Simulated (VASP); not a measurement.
# States at the surface and inside: Pt(110)

A slab of 9 layers with Pt(110) faces, relaxed. Calculated in VASP with the PBE functional (a plane-wave cutoff of 320 eV and 8 × 11 × 1 k-points). The curves give the density of states an atom of a layer. Energies come in steps of 0.2 eV.

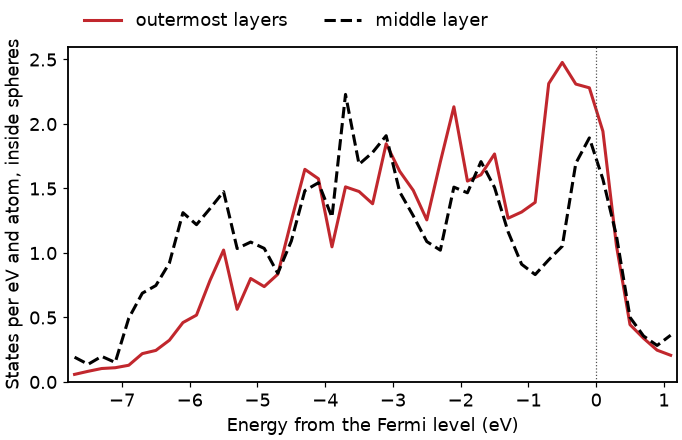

The filled d states are spread less widely at the surface: their standard deviation is 1.7 eV there and 1.9 eV in the middle. The centre of the filled d band lies 0.7 eV higher in the outermost layers. The clean Pt(110) surface reconstructs in reality, which this small cell leaves out. Spin–orbit coupling is left out.

The run (VASP, SCF, PBE, Pt, 9 atoms, k-mesh 8×11×1, cutoff 320 eV) took 82 s on 4 MPI ranks of AMD EPYC 7R43 (Zen 3), shared host.
